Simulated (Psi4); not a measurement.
**Run report: CH2FNSi, single-point calculation**

The run: single-point calculation of CH2FNSi, SMILES FC1=N[SiH2]1. Method and program: r2SCAN/cc-pwCVQZ, RKS (Psi4 1.11).

The geometry comes from this level: PBE0-D4/def2-TZVP.

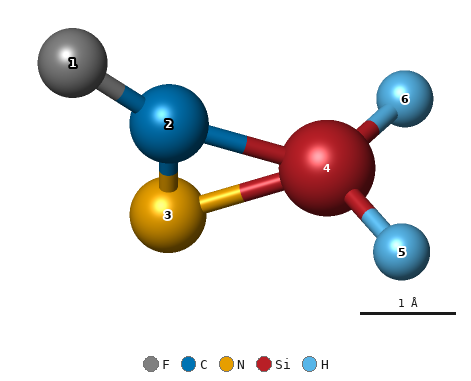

**Figure 1.** The input geometry (ball-and-stick view, seen at a tilt; atoms are numbered from 1 in the order of the input).

Key numbers:

```json
{"quantity": "outcome", "value": "converged"}
{"quantity": "total energy", "value": "−483.326655 hartree"}
{"quantity": "basis functions", "value": "421"}
{"quantity": "HOMO", "value": "−6.53 eV"}
{"quantity": "LUMO", "value": "−1.72 eV"}
{"quantity": "dipole moment", "value": "2.56 D"}
{"quantity": "hardware", "value": "1 thread of Intel Xeon @ 2.50GHz (Skylake/Cascade Lake), 176 GiB of memory available, shared host"}
{"quantity": "wall time", "value": "4.6 min"}
{"quantity": "peak memory", "value": "1.5 GiB"}
```

The input (input.dat):
```
memory 1.6 GB

molecule molecule1 {
  0 1
  F      2.68926925    -3.03924653     1.60910180
  C      0.96942950    -1.54088268     0.63041264
  N     -1.17937807    -2.09929675    -0.23527090
  Si    -0.53743811     1.23701472    -0.44200694
  H      0.00321253     2.34968546    -2.94324844
  H     -1.86572660     2.97197228     1.29370650
  units au
  symmetry c1
}

set {
  puream               true
  scf_type             df
  dft_radial_points    99
  dft_spherical_points 590
}

energy("r2scan/cc-pwCVQZ")
```

Command:
```bash
psi4 -i input.dat -o output.dat -n 1
```

The program's output:
```
Psi4 1.11 release

   => Loading Basis Set <=

    Name: CC-PWCVQZ
    Role: ORBITAL
    Keyword: BASIS

         ---------------------------------------------------------
                                   SCF
                              RKS Reference
                        1 Threads,   1525 MiB Core
         ---------------------------------------------------------

  ==> Geometry <==

    Molecular point group: c1
    Full point group: C1

    Geometry (in Bohr), charge = 0, multiplicity = 1:

       Center              X                  Y                   Z               Mass
    ------------   -----------------  -----------------  -----------------  -----------------
         F            2.298610247894    -2.163752305178     1.331581727538    18.998403162730
         C            0.578770497894    -0.665388455178     0.352892567538    12.000000000000
         N           -1.570037072106    -1.223802525178    -0.512790972462    14.003074004430
         SI          -0.928097112106     2.112508944822    -0.719527012462    27.976926534650
         H           -0.387446472106     3.225179684822    -3.220768512462     1.007825032230
         H           -2.256385602106     3.847466504822     1.016186427538     1.007825032230

  Running in c1 symmetry.

  Rotational constants: A =      0.69687  B =      0.14223  C =      0.12345 [cm^-1]
  Rotational constants: A =  20891.73443  B =   4264.07339  C =   3701.07599 [MHz]
  Nuclear repulsion =  147.154559434809642

  Charge       = 0
  Multiplicity = 1
  Electrons    = 38
  Nalpha       = 19
  Nbeta        = 19

  ==> Algorithm <==

  SCF Algorithm Type is DF.
  DIIS enabled.
  MOM disabled.
  Fractional occupation disabled.
  Guess Type is SAD.
  Energy threshold   = 1.00e-06
  Density threshold  = 1.00e-06
  Integral threshold = 1.00e-12

  ==> Primary Basis <==

  Basis Set: CC-PWCVQZ
    Blend: CC-PWCVQZ
    Number of shells: 121
    Number of basis functions: 421
    Number of Cartesian functions: 521
    Spherical Harmonics?: true
    Max angular momentum: 4

  ==> DFT Potential <==

   => LibXC <=

    Version 7.1.2

   => Composite Functional: R2SCAN <=

    r2SCAN Meta-GGA XC Functional  (0.1021/acs.jpclett.0c02405)

    Deriv               =              1
    GGA                 =           TRUE
    Meta                =           TRUE

    Exchange Hybrid     =          FALSE
    MP2 Hybrid          =          FALSE

   => Exchange Functionals <=

    1.0000   XC_MGGA_X_R2SCAN

   => Correlation Functionals <=

    1.0000   XC_MGGA_C_R2SCAN

   => LibXC Density Thresholds  <==

    XC_MGGA_C_R2SCAN:  1.00E-15
    XC_MGGA_X_R2SCAN:  1.00E-11

   => Molecular Quadrature <=

    Radial Scheme          =       TREUTLER
    Pruning Scheme         =           NONE
    Nuclear Scheme         =       TREUTLER

    Blocking Scheme        =         OCTREE
    BS radius alpha        =              1
    Pruning alpha          =              1
    Radial Points          =             99
    Spherical Points       =            590
    Total Points           =         337170
    Total Blocks           =           2473
    Max Points             =            256
    Max Functions          =            353
    Weights Tolerance      =       1.00E-15

   => Loading Basis Set <=

    Name: (CC-PWCVQZ AUX)
    Role: JKFIT
    Keyword: DF_BASIS_SCF

  ==> Integral Setup <==

  DFHelper Memory: AOs need 0.692 GiB; user supplied 0.692 GiB.
  SCF_SUBTYPE=INCORE selected. In-core MEM_DF algorithm will be used.
  Using in-core AOs.

  ==> MemDFJK: Density-Fitted J/K Matrices <==

    J tasked:                   Yes
    K tasked:                    No
    wK tasked:                   No
    Memory [MiB]:               708
    Algorithm:                 Core
    Schwarz Cutoff:           1E-12
    Mask sparsity (%):      14.0464
    Fitting Condition:        1E-10

   => Auxiliary Basis Set <=

  Basis Set: (CC-PWCVQZ AUX)
    Blend: CC-PVQZ-JKFIT
    Number of shells: 150
    Number of basis functions: 568
    Number of Cartesian functions: 749
    Spherical Harmonics?: true
    Max angular momentum: 5

  Cached 7.2% of DFT collocation blocks in 0.421 [GiB].

  Minimum eigenvalue in the overlap matrix is 4.4542934166E-05.
  Reciprocal condition number of the overlap matrix is 5.8682510152E-06.
    Using symmetric orthogonalization.

  ==> Pre-Iterations <==

  SCF Guess: Superposition of Atomic Densities via on-the-fly atomic UHF (no occupation information).

   -------------------------
    Irrep   Nso     Nmo
   -------------------------
     A        421     421
   -------------------------
    Total     421     421
   -------------------------

  ==> Iterations <==

                           Total Energy        Delta E     RMS |[F,P]|

   @DF-RKS iter SAD:  -483.04563908098760   -4.83046e+02   0.00000e+00
   @DF-RKS iter   1:  -483.00983443101319    3.58046e-02   2.06722e-03 ADIIS/DIIS
   @DF-RKS iter   2:  -481.41249250376990    1.59734e+00   4.07311e-03 ADIIS/DIIS
   @DF-RKS iter   3:  -483.25364744185600   -1.84115e+00   8.97970e-04 ADIIS/DIIS
   @DF-RKS iter   4:  -483.31234470355048   -5.86973e-02   4.30715e-04 ADIIS/DIIS
   @DF-RKS iter   5:  -483.32020752486875   -7.86282e-03   2.58672e-04 ADIIS/DIIS
   @DF-RKS iter   6:  -483.32650921321175   -6.30169e-03   4.33831e-05 DIIS
   @DF-RKS iter   7:  -483.32663132605035   -1.22113e-04   1.98961e-05 DIIS
   @DF-RKS iter   8:  -483.32665270244507   -2.13764e-05   6.86843e-06 DIIS
   @DF-RKS iter   9:  -483.32665532503523   -2.62259e-06   6.49021e-07 DIIS
   @DF-RKS iter  10:  -483.32665534996289   -2.49277e-08   1.36483e-07 DIIS
  Energy and wave function converged.

  ==> Post-Iterations <==

   Electrons on quadrature grid:
      Ntotal   =   37.9999998863 ; deviation = -1.137e-07

    Orbital Energies [Eh]
    ---------------------

    Doubly Occupied:

       1A    -65.855215     2A    -24.531565     3A    -14.173712
       4A    -10.162804     5A     -5.240484     6A     -3.583606
       7A     -3.581148     8A     -3.580118     9A     -1.225139
      10A     -0.919269    11A     -0.587939    12A     -0.531481
      13A     -0.465780    14A     -0.450438    15A     -0.417413
      16A     -0.373292    17A     -0.342931    18A     -0.306711
      19A     -0.240067

    Virtual:

      20A     -0.063197    21A     -0.051358    22A      0.012913
      23A      0.020255    24A      0.072706    25A      0.092542
      26A      0.113431    27A      0.120269    28A      0.152998
      29A      0.157824    30A      0.185992    31A      0.194703
      32A      0.223696    33A      0.245849    34A      0.266178
      35A      0.297350    36A      0.327538    37A      0.342766
      38A      0.374764    39A      0.377003    40A      0.429394
      41A      0.440544    42A      0.443088    43A      0.478087
      44A      0.512984    45A      0.549774    46A      0.550025
      47A      0.575446    48A      0.594452    49A      0.608700
      50A      0.619220    51A      0.623475    52A      0.640040
      53A      0.647428    54A      0.666297    55A      0.676174
      56A      0.691646    57A      0.773671    58A      0.786501
      59A      0.807962    60A      0.819994    61A      0.829888
      62A      0.897930    63A      0.910105    64A      0.912795
      65A      0.956821    66A      0.959776    67A      0.983924
      68A      0.985750    69A      1.045811    70A      1.080529
      71A      1.082138    72A      1.117237    73A      1.140755
      74A      1.152247    75A      1.173285    76A      1.223157
      77A      1.229994    78A      1.244415    79A      1.283910
      80A      1.365685    81A      1.417015    82A      1.476471
      83A      1.483394    84A      1.513783    85A      1.600764
      86A      1.637073    87A      1.700253    88A      1.701505
      89A      1.757193    90A      1.766053    91A      1.792762
      92A      1.798757    93A      1.822506    94A      1.868502
      95A      1.883182    96A      1.893736    97A      1.924069
      98A      1.956828    99A      1.966660   100A      2.008284
     101A      2.017851   102A      2.048815   103A      2.108043
     104A      2.108877   105A      2.114499   106A      2.124185
     107A      2.159874   108A      2.175096   109A      2.191657
     110A      2.201626   111A      2.258133   112A      2.258853
     113A      2.291436   114A      2.301109   115A      2.338259
     116A      2.363698   117A      2.383362   118A      2.417454
     119A      2.442468   120A      2.459020   121A      2.505854
     122A      2.542098   123A      2.555792   124A      2.589229
     125A      2.616776   126A      2.621160   127A      2.682000
     128A      2.733469   129A      2.748174   130A      2.755882
     131A      2.782684   132A      2.833630   133A      2.866637
     134A      2.934908   135A      2.963464   136A      3.030737
     137A      3.057418   138A      3.065334   139A      3.137335
     140A      3.177148   141A      3.218800   142A      3.263125
     143A      3.317735   144A      3.367612   145A      3.421461
     146A      3.471032   147A      3.477827   148A      3.530567
     149A      3.575298   150A      3.605092   151A      3.665748
     152A      3.695936   153A      3.726158   154A      3.743820
     155A      3.778974   156A      3.818544   157A      3.851313
     158A      3.927078   159A      4.039880   160A      4.183457
     161A      4.238820   162A      4.256495   163A      4.346192
     164A      4.448333   165A      4.560014   166A      4.613801
     167A      4.720335   168A      4.825443   169A      4.857195
     170A      4.880279   171A      4.959649   172A      5.033052
     173A      5.076266   174A      5.101387   175A      5.129019
     176A      5.168391   177A      5.229726   178A      5.232453
     179A      5.428973   180A      5.517368   181A      5.585768
     182A      5.597399   183A      5.629273   184A      5.654850
     185A      5.675484   186A      5.789327   187A      5.821449
     188A      5.856427   189A      5.922483   190A      5.928373
     191A      5.969241   192A      5.972761   193A      5.999315
     194A      6.001560   195A      6.051242   196A      6.076964
     197A      6.133945   198A      6.146579   199A      6.188905
     200A      6.240918   201A      6.250362   202A      6.261364
     203A      6.317174   204A      6.487412   205A      6.498224
     206A      6.594184   207A      6.595971   208A      6.640518
     209A      6.663327   210A      6.692504   211A      6.735636
     212A      6.794794   213A      6.831783   214A      6.848962
     215A      6.913723   216A      6.947348   217A      6.956679
     218A      6.984699   219A      7.091356   220A      7.124944
     221A      7.243601   222A      7.251699   223A      7.309135
     224A      7.352868   225A      7.396267   226A      7.474558
     227A      7.543067   228A      7.630910   229A      7.670838
     230A      7.696703   231A      7.757306   232A      7.896329
     233A      7.941920   234A      7.968170   235A      8.045418
     236A      8.060418   237A      8.149367   238A      8.173222
     239A      8.250087   240A      8.288668   241A      8.291753
     242A      8.316299   243A      8.371737   244A      8.414015
     245A      8.434639   246A      8.502059   247A      8.547054
     248A      8.625452   249A      8.707389   250A      8.713942
     251A      8.759564   252A      8.760514   253A      8.885150
     254A      8.928420   255A      8.963063   256A      9.053252
     257A      9.053505   258A      9.068829   259A      9.155482
     260A      9.200973   261A      9.259371   262A      9.304284
     263A      9.318880   264A      9.344301   265A      9.351416
     266A      9.394177   267A      9.486652   268A      9.536910
     269A      9.589539   270A      9.694137   271A      9.715568
     272A      9.754285   273A      9.921435   274A     10.428018
     275A     10.653142   276A     10.668146   277A     10.837785
     278A     10.944723   279A     11.107428   280A     11.239184
     281A     11.420159   282A     11.615974   283A     11.616363
     284A     11.650058   285A     11.678144   286A     12.000989
     287A     12.039848   288A     12.072740   289A     12.185237
     290A     12.211080   291A     12.377929   292A     12.565757
     293A     12.693906   294A     12.771004   295A     12.878554
     296A     14.752356   297A     14.753555   298A     15.069356
     299A     15.082091   300A     15.156434   301A     15.309736
     302A     15.743768   303A     15.761665   304A     15.812561
     305A     15.838716   306A     15.923917   307A     15.952850
     308A     15.971125   309A     16.169075   310A     16.202457
     311A     16.276448   312A     16.315458   313A     16.476310
     314A     16.524216   315A     16.821194   316A     17.672540
     317A     19.462498   318A     20.077240   319A     20.266296
     320A     20.323894   321A     21.250237   322A     21.404594
     323A     21.774407   324A     22.363762   325A     22.939044
     326A     25.090045   327A     25.114622   328A     25.439805
     329A     25.579318   330A     25.612940   331A     26.060074
     332A     26.213040   333A     28.446930   334A     29.635976
     335A     29.732323   336A     29.980112   337A     29.981198
     338A     30.048995   339A     30.049259   340A     30.134874
     341A     30.148331   342A     30.206437   343A     30.254803
     344A     30.430790   345A     30.942354   346A     31.138956
     347A     31.579744   348A     32.083900   349A     35.144269
     350A     35.216061   351A     36.071602   352A     36.474458
     353A     36.494410   354A     36.614569   355A     36.615762
     356A     36.702981   357A     36.845310   358A     37.121620
     359A     38.286016   360A     46.406226   361A     47.926178
     362A     48.171052   363A     48.223687   364A     48.395835
     365A     48.493262   366A     49.503139   367A     49.965561
     368A     50.560308   369A     50.733780   370A     50.752318
     371A     50.960083   372A     51.041020   373A     52.033946
     374A     63.682917   375A     64.716395   376A     64.716647
     377A     64.799933   378A     64.804654   379A     65.014968
     380A     65.055286   381A     65.093808   382A     69.692992
     383A     70.133484   384A     70.628095   385A     78.305224
     386A     78.395551   387A     78.446257   388A     78.979387
     389A     79.031917   390A     91.871667   391A     92.634573
     392A     93.163527   393A     93.588007   394A    109.536907
     395A    109.628424   396A    109.813072   397A    109.972077
     398A    110.325123   399A    112.816656   400A    112.875167
     401A    113.517306   402A    124.780531   403A    166.340523
     404A    166.720025   405A    167.395822   406A    178.034319
     407A    178.043566   408A    178.168264   409A    178.215954
     410A    178.581548   411A    206.077161   412A    229.852416
     413A    230.188671   414A    230.556934   415A    251.644357
     416A    366.620106   417A    366.661231   418A    367.167062
     419A    382.394143   420A    515.648654   421A    840.629050

    Final Occupation by Irrep:
              A
    DOCC [    19 ]
    NA   [    19 ]
    NB   [    19 ]

  @DF-RKS Final Energy:  -483.32665534996289

   => Energetics <=

    Nuclear Repulsion Energy =            147.1545594348096415
    One-Electron Energy =                -959.3114504017512445
    Two-Electron Energy =                 373.1875178608222541
    DFT Exchange-Correlation Energy =     -44.3572822438435850
    Empirical Dispersion Energy =           0.0000000000000000
    VV10 Nonlocal Energy =                  0.0000000000000000
    Total Energy =                       -483.3266553499628913

Computation Completed

Properties will be evaluated at   0.000000,   0.000000,   0.000000 [a0]

Properties computed using the SCF density matrix

 Multipole Moments:

 ------------------------------------------------------------------------------------
     Multipole            Electronic (a.u.)      Nuclear  (a.u.)        Total (a.u.)
 ------------------------------------------------------------------------------------

 L = 1.  Multiply by 2.5417464519 to convert [e a0] to [Debye]
 Dipole X            :          2.5236934           -2.4673359            0.0563575
 Dipole Y            :         -3.6184372            4.6150523            0.9966150
 Dipole Z            :          1.6444368           -1.7659061           -0.1214693
 Magnitude           :                                                    1.0055707

 ------------------------------------------------------------------------------------

	total time  =        275 seconds =       4.58 minutes

    Psi4 run time: 0:04:34.37
```

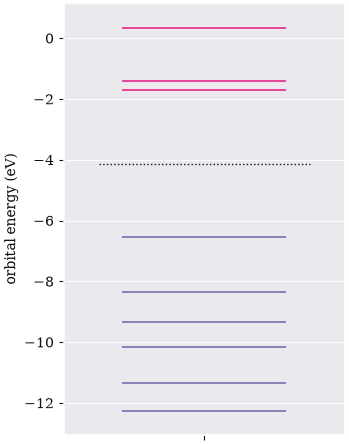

**Figure 2.** Orbital energies near the frontier; the dotted line parts filled from empty levels, and levels within 0.02 eV of each other stand side by side. Highest filled −6.53 eV, lowest empty −1.72 eV, 4.81 eV apart.
